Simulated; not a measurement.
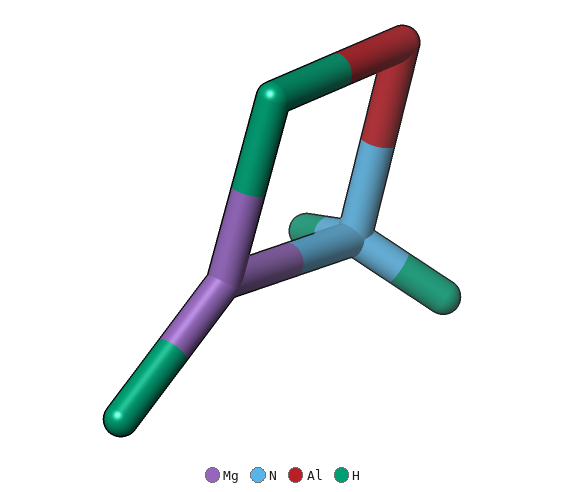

> What is the molecular formula?

AlH₄MgN, 7 atoms: 1 aluminium, 4 hydrogen, 1 magnesium and 1 nitrogen.

> How many bonds of each kind are drawn?

2 Mg–H, 2 N–H, 1 Mg–N, 1 Al–N, 1 Al–H. Sticks follow a distance rule.

The parts below concern this one geometry. Atoms keep their numbers from picture to picture. The geometry was computed by an optimisation with PBE0-D4/def2-TZVP. No frequency run is at hand to confirm it as a minimum.

Geometry

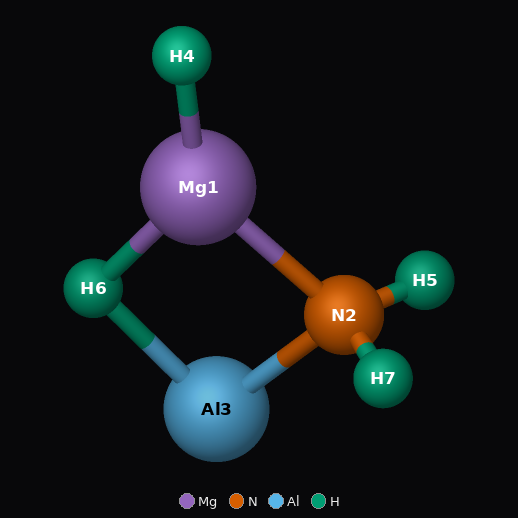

Numbered structure. No frequency run is at hand to confirm it as a minimum.

What are the angles N2–Mg1–H4, N2–Mg1–H6, H4–Mg1–H6, Mg1–N2–Al3, Mg1–N2–H5, Mg1–N2–H7, Al3–N2–H5, Al3–N2–H7, H5–N2–H7, N2–Al3–H6, Mg1–H6–Al3?

```tsv
angle	degrees
N2–Mg1–H4	138.8
N2–Mg1–H6	82.4
H4–Mg1–H6	138.7
Mg1–N2–Al3	92.0
Mg1–N2–H5	120.9
Mg1–N2–H7	117.0
Al3–N2–H5	111.7
Al3–N2–H7	111.2
H5–N2–H7	103.8
N2–Al3–H6	82.5
Mg1–H6–Al3	103.0
```

Electronic properties

No frequency run is at hand to confirm it as a minimum. Method: RKS PBE0-D4/def2-TZVPP.

> Give the HOMO energy (Kohn–Sham orbital) at this level.

−5.43 eV.

> Give the LUMO energy (Kohn–Sham orbital) at this level.

−1.77 eV.

> What is the dispersion correction?

−11.0 kJ/mol.

Dipole moment

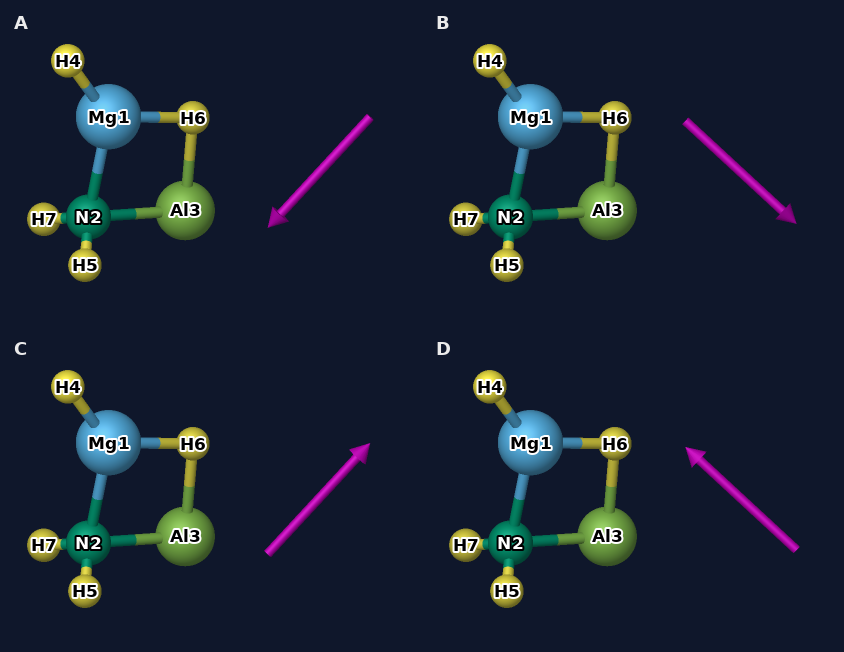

The same molecule four times, each with an arrow. No frequency run is at hand to confirm it as a minimum. Properties computed with RKS PBE0-D4/def2-TZVP.

> Which arrow points along the dipole moment, from the negative to the positive end?

A. The dipole moment is 2.28 D; it points from the side of H6 to the side of H5, H7 (the outermost atoms at the two ends).

Charges

The questions are on Mulliken charges. No frequency run is at hand to confirm it as a minimum. Level of theory: RKS PBE0-D4/def2-TZVP.

Give the Mulliken charges atom by atom.

| atom | value (e) |
| --- | --- |
| Mg1 | 0.45 |
| N2 | −0.78 |
| Al3 | 0.18 |
| H4 | −0.16 |
| H5 | 0.26 |
| H6 | −0.20 |
| H7 | 0.25 |

Mulliken values depend strongly on the basis set and can even reverse the polarity of a bond.

Wall times with 7 atoms in the input: PBE0-D4/def2-TZVPP, 2.5 s; PBE0-D4/def2-TZVP, 17 s. They ran on 2 threads of Arm Neoverse V1. Launch command: `dft run in.yaml --threads 2 --pin off --events-out ev --progress --plain --max-ram 4352MiB`. The times give a sense of scale, and aren't a controlled comparison. The hosts were shared, so the times are rough. The program was a development build.
